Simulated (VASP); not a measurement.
# Bands of bilayer of germanene along high-symmetry lines

Bilayer of germanene; a = 4.037 Å in the plane. The plot shows bands calculated in VASP with the PBE functional (a plane-wave cutoff of 350 eV and 9 × 9 × 1 k-points). Dots are the computed points. Zero is the Fermi level.

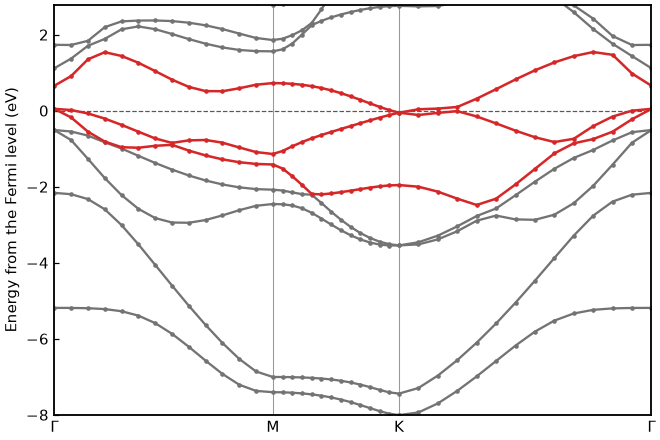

Three bands cross the Fermi level on these lines, so there is no gap. The lowest of them runs from −2.48 eV between K and Γ (about 31 % of the way from K) to 0.05 eV at Γ. Another, higher up, runs from −1.14 eV at M to 0.05 eV at Γ. The run leaves out spin–orbit coupling, which splits some of these bands by up to a few tenths of an eV.

Measured cost: 13 s on 4 MPI ranks of Intel Xeon Platinum 8259CL at 2.50GHz (Skylake/Cascade Lake), shared host (VASP, SCF and bands, PBE+D3(BJ), Ge, 4 atoms, k-mesh 9×9×1, cutoff 350 eV).
